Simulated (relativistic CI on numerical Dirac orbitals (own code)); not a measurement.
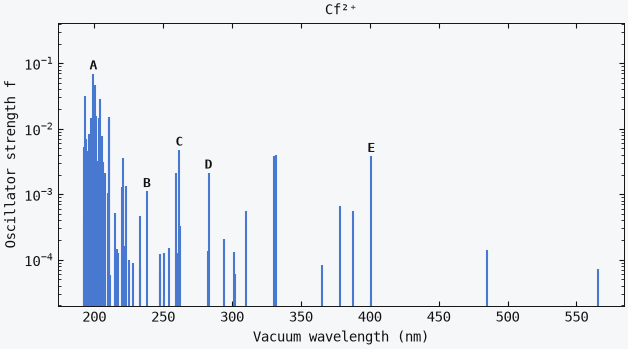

The plot shows absorption lines from the lowest level (oscillator strengths f) for Cf²⁺ (californium, Z = 98). Level of the calculation: relativistic configuration interaction, KLI exchange-only orbitals, Breit term, model QED, valence Slater integrals scaled by 0.85, a P86 correlation estimate for each configuration.

Levels without a good LS label are named by their open jj subshells in square brackets.

**Give upper and lower level, position and strength of each lettered line.**

A: 5f⁹ 6p⁶ 6d J = 8 (odd, mixed, level 351) ← 5f¹⁰ 6p⁶ ⁵I₈, 199.5 nm, f = 0.070; B: 5f⁹ 6p⁶ 6d [(5f₅/₂)⁵ (5f₇/₂)⁴ 6d₃/₂] J = 8 ← 5f¹⁰ 6p⁶ ⁵I₈, 238.3 nm, f = 0.0011; C: 5f⁹ 6p⁶ 6d J = 7 (odd, mixed, level 148) ← 5f¹⁰ 6p⁶ ⁵I₈, 261.8 nm, f = 0.0048; D: 5f⁹ 6p⁶ 6d [(5f₅/₂)⁵ (5f₇/₂)⁴ 6d₃/₂] J = 8 ← 5f¹⁰ 6p⁶ ⁵I₈, 283.0 nm, f = 0.0021; E: 5f⁹ 6p⁶ 6d J = 8 (odd, mixed, level 32) ← 5f¹⁰ 6p⁶ ⁵I₈, 401.2 nm, f = 0.0038. The strongest, A, lies in the vacuum ultraviolet region.

Note: near-neutral ion: configurations can be misplaced by up to about 10000 cm⁻¹, over 20000 where the f count changes; rates and lifetimes follow the computed energies and can be off by orders of magnitude; the fine structure of a weakly bound d or f electron outside closed shells is too small or inverted; only a limited list of configurations is included, so lower levels can be missing; only lines among the lowest 400 of 9417 levels are drawn, so those from 5f⁹ 6p⁶ 6d and 5f⁹ 6p⁶ 7s are incomplete.

Time and hardware: the run behind this needed 10 s on one thread (processor not recorded).
